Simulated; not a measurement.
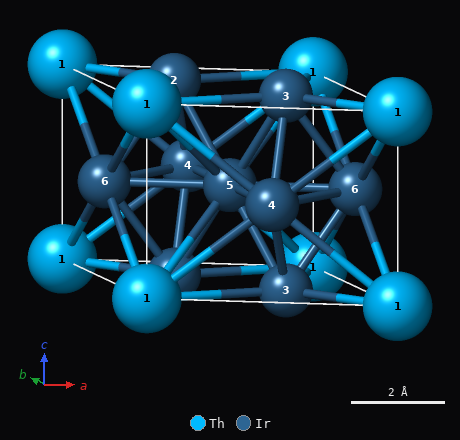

Crystalline ThIr5 (built on the CaCu5 type) (coarse preliminary run), before the relaxation. Style: ball-and-stick. Shown: the cell of the calculation, slightly off an axis.

Computed with DFT PBE, scalar-relativistic, plane waves, PAW.

The input:
```yaml
crystal:
  lattice:
    - [5.5323865618, 1.0e-10, 0.0]
    - [-2.766193281, 4.7911873061, 0.0]
    - [0.0, 0.0, 4.2815861218]
  atoms:
    - { symbol: Th, position: [0.0, 0.0, 0.0] }
    - { symbol: Ir, position: [0.3333333333, 0.6666666667, 0.0] }
    - { symbol: Ir, position: [0.6666666667, 0.3333333333, 0.0] }
    - { symbol: Ir, position: [0.5, 0.0, 0.5] }
    - { symbol: Ir, position: [0.5, 0.5, 0.5] }
    - { symbol: Ir, position: [0.0, 0.5, 0.5] }
basis:
  ecutwfc: 420
  ecutrho_ratio: 4
kpoints:
  mp_grid: { grid: [4, 4, 4] }
hamiltonian:
  xc: pbe
scf:
  occupations: { method: gaussian, width: 0.05 }
output:
  forces: true
  stress: true
  eigenvalues: true
relax:
  f_tol: 0.04
  max_steps: 40
  cell: { stress_tol: 0.4, fix: [volume] }
```

Run as
```bash
dft run input.yaml --threads 4 --pin off --max-ram 8192MiB --backend cpu --events-out ev --progress --plain --runs-dir out
```

**Where does the relaxation end?**

The atoms keep their places relative to the cell (all moves are under 0.005 Å). The drawn cell changes at constant volume: a = b 5.532 → 5.440 Å (−1.7 %), c 4.282 → 4.428 Å (+3.4 %). Some distances before and after: Th1–Ir2 3.194 → 3.141 Å, Ir4–Ir5 2.766 → 2.720 Å, Ir2–Ir4 2.671 → 2.715 Å, Th1–Ir4 3.498 → 3.507 Å. The space group stays P6/mmm (No. 191). After 2 accepted moves (3 points after the start) the energy has fallen by 26.5 meV per atom. All forces vanish by symmetry, so only the cell relaxes. Pressure: −10.69 GPa at the start and −11.91 GPa at the end. The SCF was repeated once at an unchanged geometry on a basis and grid sized afresh for the cell, which shifted the energy by less than 0.05 meV per atom at most. The run took 5.7 s on 4 threads of AMD EPYC 7R43 64-Core Processor (Zen 3) (shared host), peak memory 0.57 GiB.

Final geometry:

```xyz
6
Lattice="5.4400 0.0000 0.0000 -2.7200 4.7111 0.0000 0.0000 0.0000 4.4283" Properties=species:S:1:pos:R:3 pbc="T T T"
Th    2.7200    4.7111    0.0000
Ir    0.0000    3.1408    0.0000
Ir    2.7200    1.5704    0.0000
Ir    0.0000    4.7111    2.2142
Ir    1.3600    2.3556    2.2142
Ir   -1.3600    2.3556    2.2142
```

The end point in the same view:

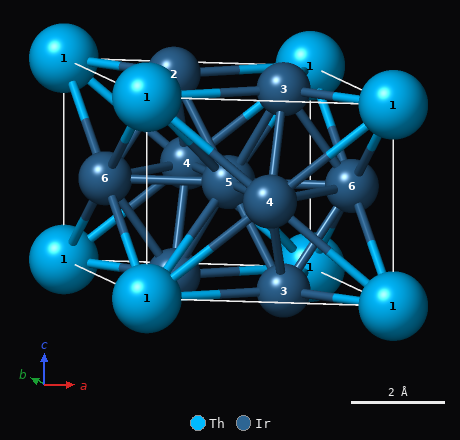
